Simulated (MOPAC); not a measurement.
# C2H5ClOSi (SMILES O=CC[SiH2]Cl) at PM6-D3H4X(9 orbitals) (COSMO ε = 40, active occupied 4, ci CIS, root 1, surface segments 12)

What is the energy change on altering one bond length of C2H5ClOSi at PM6-D3H4X(9 orbitals) (COSMO ε = 40, active occupied 4, ci CIS, root 1, surface segments 12)? 

Program for the calculation: MOPAC 23.2.5.

6 further runs of the same task are left out: 6 set aside as unsound or not needed.

**1. Starting point**

The species is C2H5ClOSi (10 atoms), meant as a singlet with charge 0. As SMILES, `O=CC[SiH2]Cl`. The coordinates come from a GFN2-xTB relaxation. This is one conformer, not always the lowest.

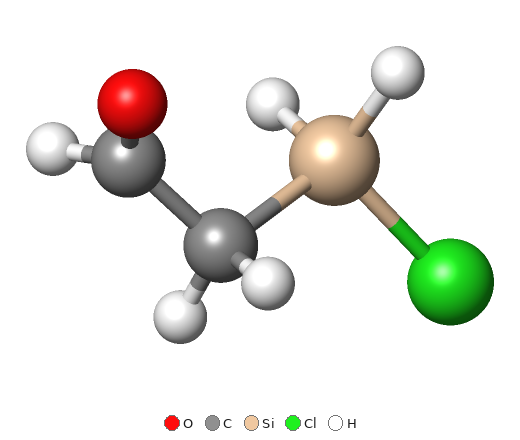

The structure, seen from a chosen angle (oxygen red, carbon grey, silicon light orange, chlorine green, hydrogen white).

**2. The excited states at PM6-D3H4X(9 orbitals) (COSMO ε = 40, active occupied 4, ci CIS, root 1, surface segments 12)**

Contents of calc.mop:

```
eps=40 meci n**2=1.776 nspa=12 c.i.=(9,4) 1scf cis pm6-d3h4x aux(precision=6) threads=1
C2H5ClOSi charge 0

O      0.580310    -0.560850     2.261950
C      0.112970    -0.946160     1.224660
C      0.550850    -0.523420    -0.124720
Si    -0.483460     1.003560    -0.658840
Cl     0.062380     1.451870    -2.541590
H     -0.742560    -1.650730     1.216030
H      1.602040    -0.234680    -0.101310
H      0.412620    -1.329990    -0.843130
H     -1.903880     0.660910    -0.651250
H     -0.191270     2.129500     0.218200
```

Launch:

```
$ mopac calc.mop
```

calc.out:

```text
MOPAC v23.2.5
PM6-D3H4X CALCULATION RESULTS
[...]
           Empirical Formula: C2 H5 O Si Cl  =    10 atoms
      MOLECULAR POINT GROUP   :   C1
[...]
     SCF FIELD WAS ACHIEVED
[...]
          FINAL HEAT OF FORMATION =        -83.85638 KCAL/MOL =    -350.85511 KJ/MOL
          VAN DER WAALS AREA      =        136.13 SQUARE ANGSTROMS
          DIELECTRIC ENERGY       =         -0.50200 EV
          COSMO AREA              =        136.13 SQUARE ANGSTROMS
          COSMO VOLUME            =        128.44 CUBIC ANGSTROMS
          IONIZATION POTENTIAL    =         10.506908 EV          STATE:   1 SINGLET A
          HOMO LUMO ENERGIES (EV) =        -10.507 -0.698
          NO. OF FILLED LEVELS    =         15
          MOLECULAR WEIGHT        =        108.5994         POINT GROUP:  C1
[...]
                             CARTESIAN COORDINATES
   1    O        0.580310000    -0.560850000     2.261950000
   2    C        0.112970000    -0.946160000     1.224660000
   3    C        0.550850000    -0.523420000    -0.124720000
   4   Si       -0.483460000     1.003560000    -0.658840000
   5   Cl        0.062380000     1.451870000    -2.541590000
   6    H       -0.742560000    -1.650730000     1.216030000
   7    H        1.602040000    -0.234680000    -0.101310000
   8    H        0.412620000    -1.329990000    -0.843130000
   9    H       -1.903880000     0.660910000    -0.651250000
  10    H       -0.191270000     2.129500000     0.218200000
           Empirical Formula: C2 H5 O Si Cl  =    10 atoms
[...]
              NET ATOMIC CHARGES AND DIPOLE CONTRIBUTIONS
  ATOM NO.   TYPE          CHARGE      No. of ELECS.   s-Pop       p-Pop       d-Pop
    1          O          -0.628067        6.6281     1.83571     4.79236
    2          C           0.537797        3.4622     1.11269     2.34951
    3          C          -0.796817        4.7968     1.11150     3.68532
    4         Si           0.515856        3.4841     1.15741     1.61061     0.71612
    5         Cl          -0.233188        7.2332     1.99280     5.23816     0.00223
    6          H           0.117222        0.8828     0.88278
    7          H           0.231471        0.7685     0.76853
    8          H           0.230637        0.7694     0.76936
    9          H           0.014329        0.9857     0.98567
   10          H           0.010760        0.9892     0.98924
 DIPOLE           X         Y         Z       TOTAL
 POINT-CHG.    -3.156    -0.397    -2.364     3.963
 HYBRID         1.225    -0.635    -0.360     1.426
 SUM           -1.930    -1.032    -2.724     3.494
[...]
 * JOB ENDED NORMALLY *
[...]
```

Run time: 0.08 s. Hardware: 1 thread of Arm Neoverse N1, shared host.

The roots found:

```csv
excited state,energy (eV),label
1,2.896,triplet
2,3.454,singlet
3,4.779,triplet
4,4.963,triplet
5,5.020,singlet
6,5.270,singlet
7,5.398,triplet
8,5.828,triplet
9,5.932,singlet
10,5.966,singlet
11,6.029,triplet
12,6.226,singlet
13,5.895,singlet
14,6.387,triplet
15,6.556,singlet
16,6.627,triplet
17,6.679,triplet
18,6.729,singlet
19,6.937,singlet
20,7.054,triplet
```

**3. The distorted shape at the same level**

Contents of input.mop:

```
pm6-d3h4x c.i.=(9,4) 1scf eps=40 n**2=1.776 meci cis nspa=12 aux(precision=9) threads=1
PM6-D3H4X excited
O=CC[SiH2]Cl
O      0.525720    -0.605686     2.450247
C      0.058380    -0.990996     1.412957
C      0.496260    -0.568256     0.063577
Si    -0.538050     0.958724    -0.470543
Cl     0.062380     1.451870    -2.541590
H     -0.797150    -1.695566     1.404327
H      1.547450    -0.279516     0.086987
H      0.358030    -1.374826    -0.654833
H     -1.958470     0.616074    -0.462953
H     -0.245860     2.084664     0.406497
```

Launch:

```
$ mopac input.mop
```

input.out:

```text
MOPAC v23.2.5
PM6-D3H4X CALCULATION RESULTS
[...]
           Empirical Formula: C2 H5 O Si Cl  =    10 atoms
      MOLECULAR POINT GROUP   :   C1
[...]
     SCF FIELD WAS ACHIEVED
[...]
          FINAL HEAT OF FORMATION =        -84.11853 KCAL/MOL =    -351.95194 KJ/MOL
          VAN DER WAALS AREA      =        138.46 SQUARE ANGSTROMS
          DIELECTRIC ENERGY       =         -0.64652 EV
          COSMO AREA              =        138.46 SQUARE ANGSTROMS
          COSMO VOLUME            =        130.91 CUBIC ANGSTROMS
          IONIZATION POTENTIAL    =         10.509992 EV          STATE:   1 SINGLET A
          HOMO LUMO ENERGIES (EV) =        -10.510 -0.718
          NO. OF FILLED LEVELS    =         15
          MOLECULAR WEIGHT        =        108.5994         POINT GROUP:  C1
[...]
                             CARTESIAN COORDINATES
   1    O        0.525720000    -0.605686000     2.450247000
   2    C        0.058380000    -0.990996000     1.412957000
   3    C        0.496260000    -0.568256000     0.063577000
   4   Si       -0.538050000     0.958724000    -0.470543000
   5   Cl        0.062380000     1.451870000    -2.541590000
   6    H       -0.797150000    -1.695566000     1.404327000
   7    H        1.547450000    -0.279516000     0.086987000
   8    H        0.358030000    -1.374826000    -0.654833000
   9    H       -1.958470000     0.616074000    -0.462953000
  10    H       -0.245860000     2.084664000     0.406497000
           Empirical Formula: C2 H5 O Si Cl  =    10 atoms
[...]
              NET ATOMIC CHARGES AND DIPOLE CONTRIBUTIONS
  ATOM NO.   TYPE          CHARGE      No. of ELECS.   s-Pop       p-Pop       d-Pop
    1          O          -0.622451        6.6225     1.83602     4.78643
    2          C           0.538705        3.4613     1.11263     2.34867
    3          C          -0.791587        4.7916     1.10941     3.68218
    4         Si           0.624082        3.3759     1.18167     1.60366     0.59059
    5         Cl          -0.407886        7.4079     1.99533     5.41081     0.00174
    6          H           0.120006        0.8800     0.87999
    7          H           0.233653        0.7663     0.76635
    8          H           0.232568        0.7674     0.76743
    9          H           0.037468        0.9625     0.96253
   10          H           0.035444        0.9646     0.96456
 DIPOLE           X         Y         Z       TOTAL
 POINT-CHG.    -3.760    -0.924    -0.181     3.876
 HYBRID         1.339    -0.500    -0.814     1.644
 SUM           -2.421    -1.424    -0.995     2.980
[...]
 * JOB ENDED NORMALLY *
[...]
```

Run time: 0.08 s. Hardware: 1 thread of Arm Neoverse N1, shared host.

The roots found:

```csv
excited state,energy (eV),label
1,2.929,triplet
2,3.486,singlet
3,4.868,triplet
4,4.905,triplet
5,5.150,singlet
6,5.197,singlet
7,5.318,triplet
8,5.792,triplet
9,5.896,singlet
10,5.954,triplet
11,6.062,singlet
12,5.861,singlet
13,6.207,triplet
14,6.431,triplet
15,6.529,singlet
16,6.719,singlet
17,6.726,triplet
18,6.856,singlet
19,6.691,singlet
20,6.997,triplet
```

**4. Results**

At PM6-D3H4X(9 orbitals) (COSMO ε = 40, active occupied 4, ci CIS, root 1, surface segments 12):

```
                                                           quantity           value
                                         first shape: dipole moment          3.49 D
                                           first shape: HOMO energy       -10.51 eV
                                           first shape: LUMO energy        -0.70 eV
                                         first shape: HOMO–LUMO gap         9.81 eV
                                     first shape: heat of formation  -83.9 kcal/mol
     first shape: lowest excitation energy within this active space         2.90 eV
                                     distorted shape: dipole moment          2.98 D
                                       distorted shape: HOMO energy       -10.51 eV
                                       distorted shape: LUMO energy        -0.72 eV
                                     distorted shape: HOMO–LUMO gap         9.79 eV
                                 distorted shape: heat of formation  -84.1 kcal/mol
 distorted shape: lowest excitation energy within this active space         2.93 eV
energy change with the Si4–Cl5 bond stretched from 2.011 to 2.212 Å       -0.011 eV
```

In words: With the Si4–Cl5 bond stretched from 2.011 to 2.212 Å the energy falls by 0.01 eV (0.3 kcal/mol). The first shape isn't relaxed at this level, so the change isn't measured from a minimum.
